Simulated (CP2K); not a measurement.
# Nitrate monohydrate: bond lengths and angles

Nitrate monohydrate (NH₂O₄, charge −1), its geometry optimised with PBE in CP2K. Hydrogen atoms carry no label.

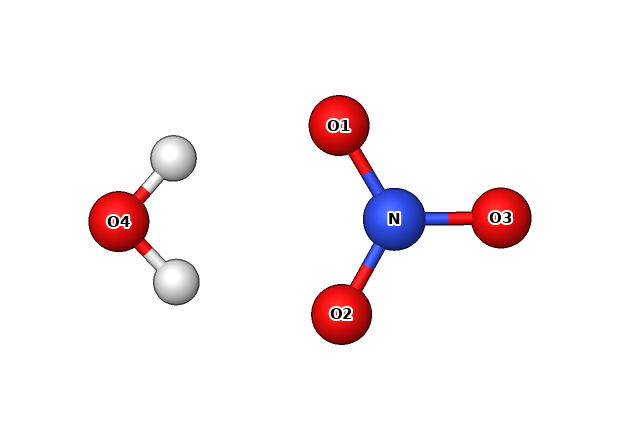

All atoms other than hydrogen lie in one plane, to within 0.01 Å. Among the bonds without hydrogen the shortest is an N–O bond with 1.262 Å, the longest an O–N bond with 1.285 Å.

```
bond  length (Å)
O1–N       1.285
N–O2       1.280
N–O3       1.262
```

| angle | degrees |
| --- | --- |
| O1–N–O2 | 120.2 |
| O1–N–O3 | 120.1 |
| O2–N–O3 | 119.6 |

Cost of the run (CP2K, relaxation, PBE, H2NO4, 7 atoms, charge -1, basis TZV2P-MOLOPT): 2.1 min of wall time on 2 threads of Arm Neoverse V1, shared host.
